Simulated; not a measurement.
# Dielectric response of AgBr (001) films, part 4 of 5

Aim: the electronic and static ε of rocksalt AgBr (001) from films of several thicknesses in a field.

Plane-wave DFT, PBEsol, built-in PAW.

So far. Step 17 (Response with the atoms relaxed, 10 atoms, units 5): The induced dipole is that of a conductor 12.93 Å thick. Step 18 (Relaxing the film, 16 atoms, units 8): The gap is 0.67 eV, with the valence edge 5.31 eV and the conduction edge 4.63 eV under the upper vacuum level.

## Step 19: Comparing the runs

Times are for 4 threads of Arm Neoverse V1, shared host. The runs compared:

| no. | units | gap by band count (eV) | ionisation energy, upper face (eV) | electron affinity, upper face (eV) | time | memory (GiB) |
| --- | --- | --- | --- | --- | --- | --- |
| 1 | 3 | 0.8229 | 5.398 | 4.575 | 15 s | 0.76 |
| 2 | 5 | 0.7223 | 5.324 | 4.601 | 43 s | 1.1 |
| 3 | 8 | 0.6731 | 5.308 | 4.634 | 2.3 min | 1.9 |

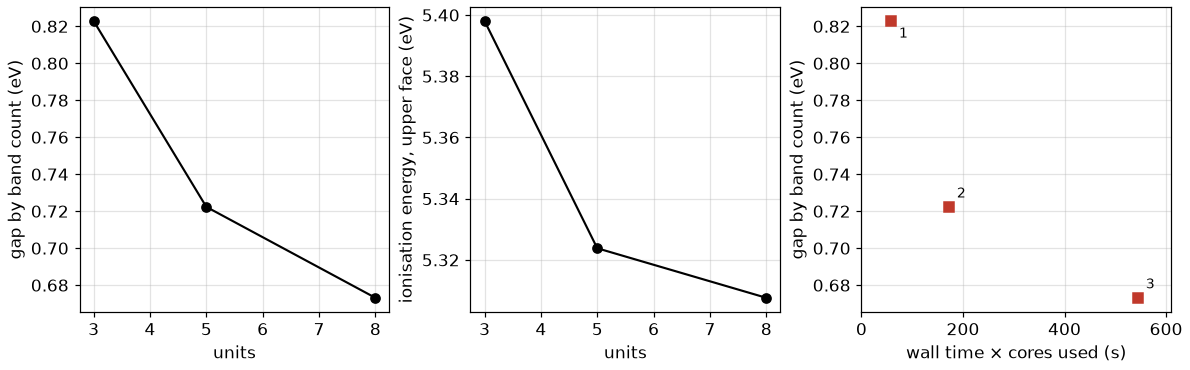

The series as plots; the last panel sets the first result against cost, with the runs numbered as in the table.

The valence density, planar mean (3) oscillates, so the rows of the table below give means over windows of 1 Å about each position, cut where the curve ends. Its maxima inside the range that stand out by 2 % of the span (Å: e/Å³): 9.2: 1.37, 11.9: 1.39, 14.6: 1.37. Its minima: 10.5: 0.0905, 13.2: 0.0905.

The runs together. Valence density, planar mean against z; means over each step:

| z (Å) | 3 (e/Å³) | 5 (e/Å³) | 8 (e/Å³) |
| --- | --- | --- | --- |
| 5 | 1.8e-5 | 1.4e-5 | 8.9e-6 |
| 6 | 3.6e-4 | 2.7e-4 | 1.8e-4 |
| 7 | 0.00754 | 0.00581 | 0.00371 |
| 8 | 0.154 | 0.117 | 0.0772 |
| 9 | 1.06 | 0.971 | 0.820 |
| 10 | 0.338 | 0.458 | 0.636 |
| 11 | 0.322 | 0.285 | 0.207 |
| 12 | 1.08 | 1.08 | 1.09 |
| 13 | 0.181 | 0.213 | 0.292 |
| 14 | 0.587 | 0.432 | 0.289 |
| 15 | 0.871 | 1.00 | 1.08 |
| 16 | 0.0787 | 0.150 | 0.209 |
| 17 | 0.00364 | 0.612 | 0.523 |
| 18 | 1.8e-4 | 0.855 | 0.929 |
| 19 | 9.4e-6 | 0.144 | 0.138 |
| 20 | 0 | 0.972 | 0.719 |
| 21 | 0 | 0.473 | 0.750 |
| 22 | 0 | 0.0302 | 0.146 |
| 23 | 0 | 0.00140 | 0.987 |

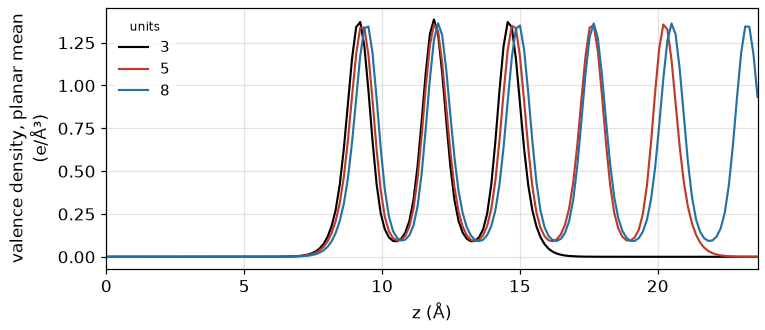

Valence density, planar mean against z.

## Step 20: Single point on the relaxed film, 16 atoms, units 8

The next thickness, treated alike, so that differences show the interior and the faces cancel.

File input.yaml:

```yaml
crystal:
  lattice:
    - [4.08000613, 0.0, 0.0]
    - [0.0, 4.08000613, 0.0]
    - [0.0, 0.0, 38.195]
  atoms:
    - { symbol: Ag, position: [0.5, 0.5, 0.2473091268] }
    - { symbol: Br, position: [0.0, 0.0, 0.2420744595] }
    - { symbol: Ag, position: [0.0, 0.0, 0.3153501024] }
    - { symbol: Br, position: [0.5, 0.5, 0.3186160155] }
    - { symbol: Ag, position: [0.5, 0.5, 0.3913924264] }
    - { symbol: Br, position: [0.0, 0.0, 0.3897439269] }
    - { symbol: Ag, position: [0.0, 0.0, 0.4627875679] }
    - { symbol: Br, position: [0.5, 0.5, 0.4639094083] }
    - { symbol: Ag, position: [0.5, 0.5, 0.5372124317] }
    - { symbol: Br, position: [0.0, 0.0, 0.5360905921] }
    - { symbol: Ag, position: [0.0, 0.0, 0.6086075732] }
    - { symbol: Br, position: [0.5, 0.5, 0.6102560736] }
    - { symbol: Ag, position: [0.5, 0.5, 0.6846498974] }
    - { symbol: Br, position: [0.0, 0.0, 0.6813839846] }
    - { symbol: Ag, position: [0.0, 0.0, 0.7526908728] }
    - { symbol: Br, position: [0.5, 0.5, 0.7579255409] }
kpoints:
  mp_grid: { grid: [6, 6, 1] }
hamiltonian:
  xc: pbesol
scf:
  occupations: { method: fixed }
  convergence: { dr2_threshold: 1.0e-09 }
efield:
  axis: 3
  dipole_correction: true
  ramp_position: 0.97
  ramp_width: 0.06
output:
  eigenvalues: true
  dos: { projected: true, e_range: [-7, 7] }
  write_potential: true
  write_density: true
  volumetric_format: npy
checkpoint:
  write: end8.run
  compress: false
  write_wavefunctions: false
```

Run with:

```sh
dft run input.yaml --threads 4 --pin off --max-ram 8192MiB --backend cpu --events-out ev --progress --plain --runs-dir out
```

Numbers of over 12 decimals in the logs are rounded to 6 here.

The program printed:

```text
[...]
Crystal: 16 atoms, lattice volume = 635.811 Å³
Basis set: ecut = 420 eV, 12471 PW (Γ)
Bands: 125, of which v1, the nominal top of the filled ones, is band 104 counted from 1 (103 counted from 0)
Symmetry: 8 space group operations
k-points: 10 of 36
[...]
k-point 0: bands = [... 100 lower, 0.9608, 1.0028, 1.2035, 1.2179, 3.3331, 3.6327, 4.2158, 4.3274, ... 17 higher]
  k-point 1: bands = [... 100 lower, 1.6243, 1.6435, 1.8983, 1.9375, 4.2742, 4.4075, 4.8001, 4.9687, ... 17 higher]
  k-point 2: bands = [... 100 lower, 2.2977, 2.3012, 2.4121, 2.5340, 5.8353, 5.8361, 5.9952, 6.1210, ... 17 higher]
  k-point 9: bands = [... 100 lower, 1.0430, 1.0430, 1.1593, 1.1593, 4.2038, 4.2038, 4.6348, 4.6348, ... 17 higher]
[key lines of the parts left out:]
SCF converged after 10 iterations
Free energy (F): -82073.512077 eV
Fermi energy:    2.659976 eV
Dipole field:    D = 0.000000 V/Å  (p = 0.000001 e·Å, saw-weighted, corrected)
Work function:   Φ+ = 5.3076 eV   Φ− = 5.3076 eV
```

Run time: 38 s. Hardware: 4 threads of Arm Neoverse V1, shared host; peak memory 2.1 GiB; 2.5 min of CPU time.

The electron's electrostatic potential energy less the highest filled level oscillates, so the rows of the table below give means over windows of 2.5 Å about each position, cut where the curve ends. Its maxima inside the range that stand out by 2 % of the span (Å: eV): 12.4: -2.93, 14.8: -2.88, 17.8: -2.90, 20.4: -2.90, 23.4: -2.88, 25.8: -2.93. Its minima: 10.7: -3.50, 13.6: -3.39, 16.3: -3.43, 19.1: -3.41, 21.9: -3.43, 24.6: -3.39, 27.5: -3.50.

Running mean over 2.885 Å of the planar mean; the ramp of the sawtooth is left out. Table of electron's electrostatic potential energy less the highest filled level by z; means over each step:

| z (Å) | electron's electrostatic potential energy less the highest filled level (eV) |
| --- | --- |
| 5.0 | 5.30 |
| 7.5 | 2.38 |
| 10.0 | -3.16 |
| 12.5 | -3.13 |
| 15.0 | -3.08 |
| 17.5 | -3.11 |
| 20.0 | -3.11 |
| 22.5 | -3.14 |
| 25.0 | -3.13 |
| 27.5 | -3.26 |
| 30.0 | 0.175 |
| 32.5 | 5.26 |

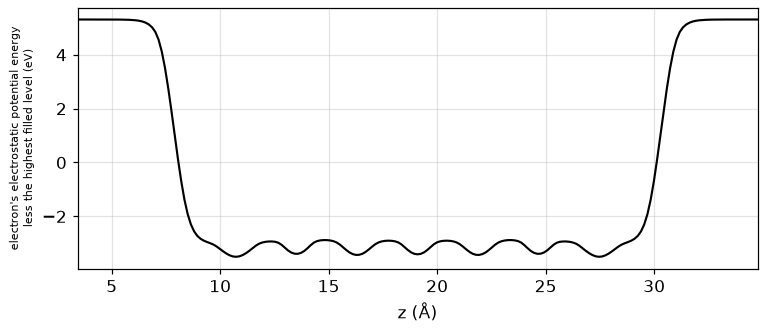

Electron's electrostatic potential energy less the highest filled level, plotted against z.

The gap is 0.67 eV, with the valence edge 5.31 eV and the conduction edge 4.63 eV under the upper vacuum level.

## Step 21: Single point, 16 atoms, units 8, field 0.1 V/Å

Changes to input.yaml since step 20:

```diff
@@ -28,3 +28,3 @@
   occupations: { method: fixed }
-  convergence: { dr2_threshold: 1.0e-09 }
+  convergence: { dr2_threshold: 1.0e-10 }
 efield:
@@ -32,7 +32,6 @@
   dipole_correction: true
-  ramp_position: 0.97
-  ramp_width: 0.06
+  ramp_position: 0.9543
+  ramp_width: 0.0914
+  amplitude: 0.1
 output:
-  eigenvalues: true
-  dos: { projected: true, e_range: [-7, 7] }
   write_potential: true
@@ -40,5 +39 @@
   volumetric_format: npy
-checkpoint:
-  write: end8.run
-  compress: false
-  write_wavefunctions: false
```

The program printed:

```text
[...]
Crystal: 16 atoms, lattice volume = 635.811 Å³
Basis set: ecut = 420 eV, 12471 PW (Γ)
Bands: 125, of which v1, the nominal top of the filled ones, is band 104 counted from 1 (103 counted from 0)
Symmetry: 8 space group operations
k-points: 10 of 36
[...]
k-point 0: bands = [... 100 lower, 1.0600, 1.0600, 1.1070, 1.3256, 3.2974, 3.6545, 4.2133, 4.3284, ... 17 higher]
  k-point 1: bands = [... 100 lower, 1.6189, 1.6444, 1.8784, 1.9850, 4.2065, 4.4554, 4.8041, 4.9649, ... 17 higher]
  k-point 2: bands = [... 100 lower, 2.3137, 2.3645, 2.4178, 2.5483, 5.6882, 5.9744, 5.9773, 6.1184, ... 17 higher]
  k-point 9: bands = [... 100 lower, 1.0133, 1.0371, 1.1630, 1.2293, 4.0966, 4.2882, 4.6381, 4.6397, ... 17 higher]
[key lines of the parts left out:]
SCF converged after 13 iterations
Free energy (F): -82073.520849 eV
Fermi energy:    2.688629 eV
Dipole field:    D = 0.049935 V/Å  (p = 0.175457 e·Å, saw-weighted, corrected)
```

The job ended after 42 s (4 threads; peak memory 2 GiB).

The dipole is 0.175 e·Å, and the gap on the mesh 0.609 eV.

## Step 22: Atoms held, 16 atoms, units 8, field -0.1 V/Å

Changes to input.yaml since step 21:

```diff
@@ -34,3 +34,3 @@
   ramp_width: 0.0914
-  amplitude: 0.1
+  amplitude: -0.1
 output:
```

The program printed:

```text
[...]
Crystal: 16 atoms, lattice volume = 635.811 Å³
Basis set: ecut = 420 eV, 12471 PW (Γ)
Bands: 125, of which v1, the nominal top of the filled ones, is band 104 counted from 1 (103 counted from 0)
Symmetry: 8 space group operations
k-points: 10 of 36
[...]
k-point 0: bands = [... 100 lower, 1.0600, 1.0600, 1.1070, 1.3256, 3.2974, 3.6545, 4.2133, 4.3284, ... 17 higher]
  k-point 1: bands = [... 100 lower, 1.6189, 1.6444, 1.8784, 1.9850, 4.2065, 4.4554, 4.8041, 4.9649, ... 17 higher]
  k-point 2: bands = [... 100 lower, 2.3137, 2.3645, 2.4178, 2.5483, 5.6882, 5.9744, 5.9773, 6.1184, ... 17 higher]
  k-point 9: bands = [... 100 lower, 1.0133, 1.0371, 1.1630, 1.2293, 4.0966, 4.2882, 4.6381, 4.6397, ... 17 higher]
[key lines of the parts left out:]
SCF converged after 13 iterations
Free energy (F): -82073.520849 eV
Fermi energy:    2.688628 eV
Dipole field:    D = -0.049935 V/Å  (p = -0.175457 e·Å, saw-weighted, corrected)
```

Wall time 43 s (4 threads); peak memory 2 GiB; 2.8 min of CPU time.

The dipole is -0.175 e·Å, and the gap on the mesh 0.609 eV.

## Step 23: Response with the atoms held, 16 atoms, units 8

This step: plane-wave DFT, PBEsol, built-in PAW; response to a field along the normal, atoms held.

Local field over the applied field, running mean. From the potentials at -0.1 and 0.1 V/Å; running mean over 2.885 Å, taken twice. Table of local field over applied field by z:

| z (Å) | local field over applied field |
| --- | --- |
| 6 | 0.936 |
| 8 | 0.548 |
| 10 | 0.191 |
| 12 | 0.150 |
| 14 | 0.149 |
| 16 | 0.150 |
| 18 | 0.150 |
| 20 | 0.150 |
| 22 | 0.151 |
| 24 | 0.149 |
| 26 | 0.150 |
| 28 | 0.178 |
| 30 | 0.499 |
| 32 | 0.915 |

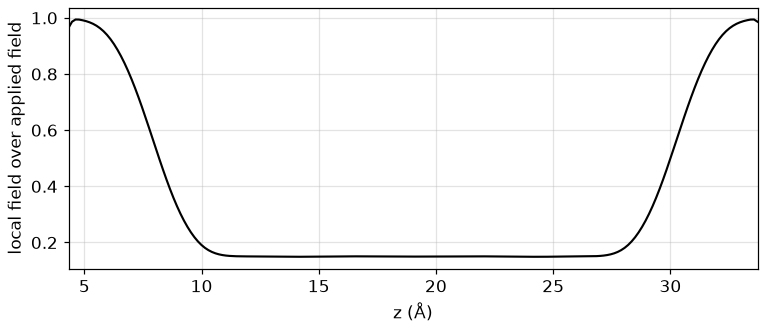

Local field over applied field, plotted against z.

The induced dipole is that of a conductor 19.07 Å thick.

## Step 24: Relaxing in the field, 16 atoms, units 8, field 0.05 V/Å

This step: plane-wave DFT, PBEsol, built-in PAW.

The same pair of relaxations in the field for this thickness.

Changes to input.yaml since step 22:

```diff
@@ -34,3 +34,6 @@
   ramp_width: 0.0914
-  amplitude: -0.1
+  amplitude: 0.05
+relax:
+  f_tol: 0.0006
+  max_steps: 70
 output:
```

The program printed:

```text
[...]
Crystal: 16 atoms, lattice volume = 635.811 Å³
Basis set: ecut = 420 eV, 12471 PW (Γ), exchange–correlation on 60×60×512 points (8 copies of the dense FFT grid, shifted against one another)
Bands: 125, of which v1, the nominal top of the filled ones, is band 104 counted from 1 (103 counted from 0)
Symmetry: 8 space group operations
k-points: 10 of 36
[...]
- { symbol: Br, position: [0.5, 0.5, 0.463865] }
    - { symbol: Ag, position: [0.5, 0.5, 0.537256] }
    - { symbol: Br, position: [0, 0.0, 0.536047] }
    - { symbol: Ag, position: [0, 0.0, 0.608660] }
    - { symbol: Br, position: [0.5, 0.5, 0.610203] }
    - { symbol: Ag, position: [0.5, 0.5, 0.684701] }
    - { symbol: Br, position: [0, 0.0, 0.681364] }
    - { symbol: Ag, position: [0, 0.0, 0.752760] }
    - { symbol: Br, position: [0.5, 0.5, 0.757861] }
[key lines of the parts left out:]
SCF converged after 4 iterations
Free energy (F): -82073.514330 eV
Fermi energy:    2.662066 eV
Dipole field:    D = 0.026887 V/Å  (p = 0.094473 e·Å, saw-weighted, corrected)
```

The job ended after 89 s (4 threads; peak memory 1.9 GiB).

The relaxation took 4 steps and lowered the energy by 1.7e-4 eV; the largest force on the free atoms ends at 1.5e-4 eV/Å.

The dipole is 0.0945 e·Å, and the gap on the mesh 0.668 eV.

## Step 25: Field on, atoms free, 16 atoms, units 8, field -0.05 V/Å

The opposite sign, again from the field-free geometry; the difference of the two cancels what relaxes without a field.

Changes to input.yaml since step 24:

```diff
@@ -34,3 +34,3 @@
   ramp_width: 0.0914
-  amplitude: 0.05
+  amplitude: -0.05
 relax:
```

The program printed:

```text
[...]
Crystal: 16 atoms, lattice volume = 635.811 Å³
Basis set: ecut = 420 eV, 12471 PW (Γ), exchange–correlation on 60×60×512 points (8 copies of the dense FFT grid, shifted against one another)
Bands: 125, of which v1, the nominal top of the filled ones, is band 104 counted from 1 (103 counted from 0)
Symmetry: 8 space group operations
k-points: 10 of 36
[...]
- { symbol: Br, position: [0.5, 0.5, 0.463953] }
    - { symbol: Ag, position: [0.5, 0.5, 0.537165] }
    - { symbol: Br, position: [0, 0.0, 0.536135] }
    - { symbol: Ag, position: [0, 0.0, 0.608565] }
    - { symbol: Br, position: [0.5, 0.5, 0.610311] }
    - { symbol: Ag, position: [0.5, 0.5, 0.684608] }
    - { symbol: Br, position: [0, 0.0, 0.681421] }
    - { symbol: Ag, position: [0, 0.0, 0.752642] }
    - { symbol: Br, position: [0.5, 0.5, 0.758005] }
[key lines of the parts left out:]
SCF converged after 4 iterations
Free energy (F): -82073.514330 eV
Fermi energy:    2.662066 eV
Dipole field:    D = -0.026887 V/Å  (p = -0.094473 e·Å, saw-weighted, corrected)
```

Run time: 89 s. Hardware: 4 threads; peak memory 1.9 GiB.

The relaxation took 4 steps and lowered the energy by 1.7e-4 eV; the largest force on the free atoms ends at 1.5e-4 eV/Å.

The dipole is -0.0945 e·Å, and the gap on the mesh 0.668 eV.

## Step 26: Response with the atoms relaxed, 16 atoms, units 8

This step: plane-wave DFT, PBEsol, built-in PAW; response to a field along the normal, atoms relaxed.

Local field over the applied field, running mean. From the potentials at -0.05 and 0.05 V/Å; running mean over 2.885 Å, taken twice. The local field over applied field by z:

| z (Å) | local field over applied field |
| --- | --- |
| 6 | 0.901 |
| 8 | 0.522 |
| 10 | 0.111 |
| 12 | 0.0229 |
| 14 | 0.103 |
| 16 | 0.0825 |
| 18 | 0.0862 |
| 20 | 0.0904 |
| 22 | 0.0826 |
| 24 | 0.110 |
| 26 | 0.0338 |
| 28 | 0.0911 |
| 30 | 0.474 |
| 32 | 0.875 |

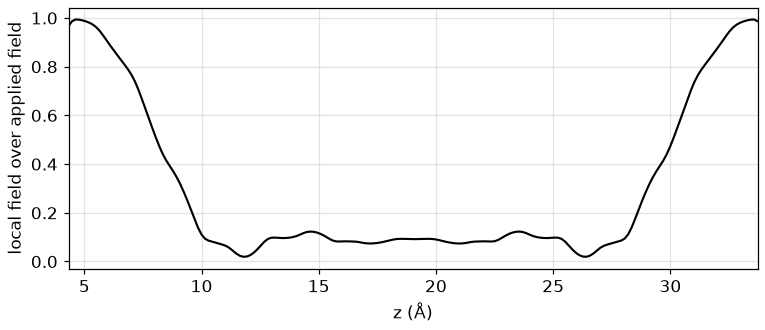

Local field over applied field, plotted against z.

The induced dipole is that of a conductor 20.54 Å thick.

## Step 27: Electronic ε from the series

This step: plane-wave DFT, PBEsol, built-in PAW; permittivity from the thickness series, atoms held.

Each added layer adds t(1 − 1/ε) to the dipole term, so the slope against thickness gives ε without a choice of where the film ends.

Numbers from this step:

```
slope                : 0.8463
intercept of the fit : 2.393 Å
ε of the interior    : 6.507
```

Equivalent conductor thickness against distance between the outer atoms:

| distance between the outer atoms (Å) | equivalent conductor thickness (Å) |
| --- | --- |
| 5.70 | 7.22 |
| 11.32 | 12.0 |
| 19.70 | 19.1 |

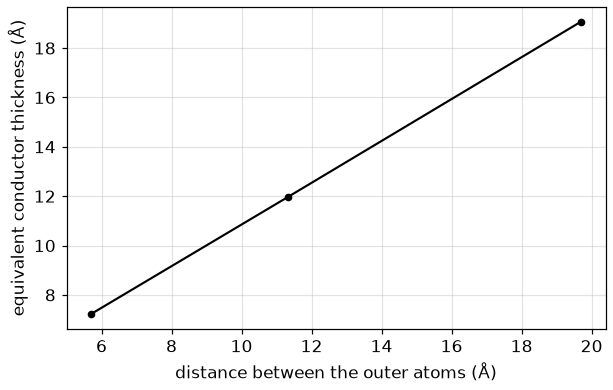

Equivalent conductor thickness against distance between the outer atoms.

By hand, from the thinnest and the thickest film: slope = (19.073 − 7.224) / (19.703 − 5.701) = 0.846, so ε = 1/(1 − 0.846) = 6.50.

## Step 28: Static ε from the series

This step: plane-wave DFT, PBEsol, built-in PAW; permittivity from the thickness series, atoms relaxed.

The same fit for the relaxed films. The nearer its slope lies to 1, the more ε hangs on small errors.

Numbers from this step:

| Item | Value |
| --- | --- |
| slope | 0.9047 |
| intercept of the fit | 2.708 Å |
| ε of the interior | 10.49 |

(Part 4 of 5 ends here.)

[Logs are printed without paths, hosts, clocks, repeated set-up lines and the standing remarks that a program may print on its own settings, such as how far it seeks lower states.]

[Hosts, paths, dates, database ids (printed as entryN), source tags and the programs' standing remarks are cut or masked in the printed files.]

[Maps of the electrostatic potential energy from the program leave out the sawtooth potential of an applied field or a dipole correction, so their vacuum need not be flat; planar profiles and work functions include it.]
